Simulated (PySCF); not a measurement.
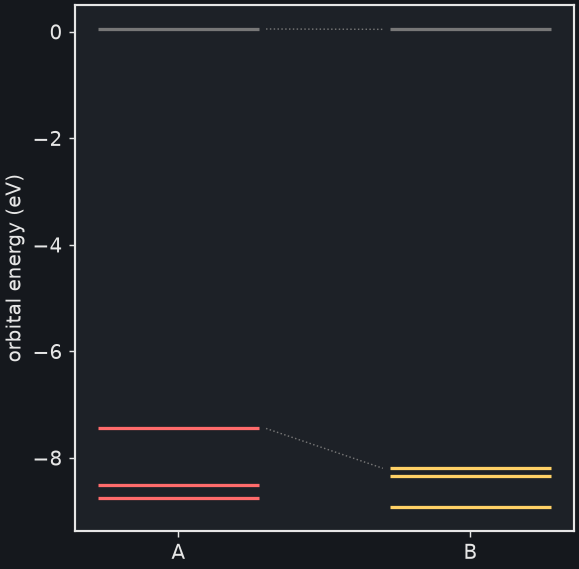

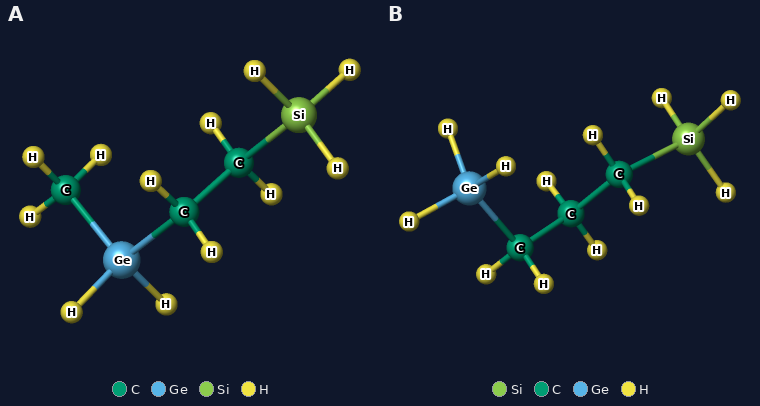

Related molecules: A is C₃H₁₂GeSi, SMILES [CH3][GeH2][CH2]C[SiH3], singlet; B is C₃H₁₂GeSi, SMILES [SiH3]CC[CH2][GeH3], singlet. Frontier orbital energies, B3LYP/def2-SVPD in PySCF 2.14.0, at a GFN2-xTB geometry (no frequency check); drawn are at most three filled levels and, in grey, the LUMO with any level within 0.03 eV of it; dotted lines join the HOMOs and the LUMOs.

What does the change do to the frontier levels?

From A to B the HOMO falls by 0.75 eV and the LUMO hardly moves, so the separation goes from 7.50 to 8.24 eV.

Limits of at least one run: empty levels above zero depend strongly on the basis; one conformer of a flexible molecule; the tight-binding geometry is rougher than a DFT one and adds to the error.

Run times: of two timed runs behind this (TDDFT B3LYP/def2-SVPD; inputs of 17 atoms), the shorter took 81 s of wall time and the longer 91 s, on one thread of Arm Neoverse N1. The hosts were shared with other jobs, which can slow a run.
